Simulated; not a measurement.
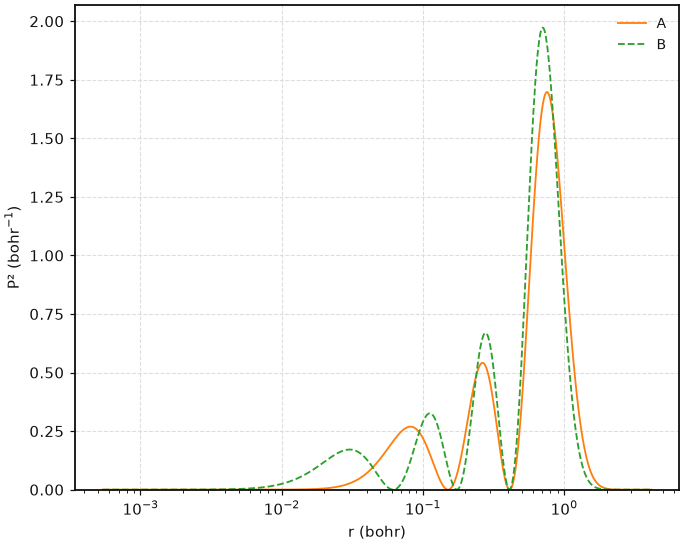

System: the Np¹²⁺ ion, configuration [Xe] 4f14 5d10 6s2 6p1 (6p1/2: 1). Computed with the in-house radial solver: Dirac Kohn-Sham, BLYP, spin-unpolarised, spherical densities, point nucleus.

The plot shows the radial probability densities P² (large components) of 5d3/2 and 5p3/2.

Question: Which curve belongs to which orbital?

Answer: A is 5d3/2; B is 5p3/2. 5p3/2: outer maximum at 0.706 bohr, ⟨r⟩ = 0.746 bohr, 3 nodes, eigenvalue −385.6 eV; 5d3/2: outer maximum at 0.757 bohr, ⟨r⟩ = 0.818 bohr, 2 nodes, eigenvalue −290.6 eV.

Cost: the run behind this took 0.19 s on one thread of Arm Neoverse V2. The host was shared, so the time is rough.
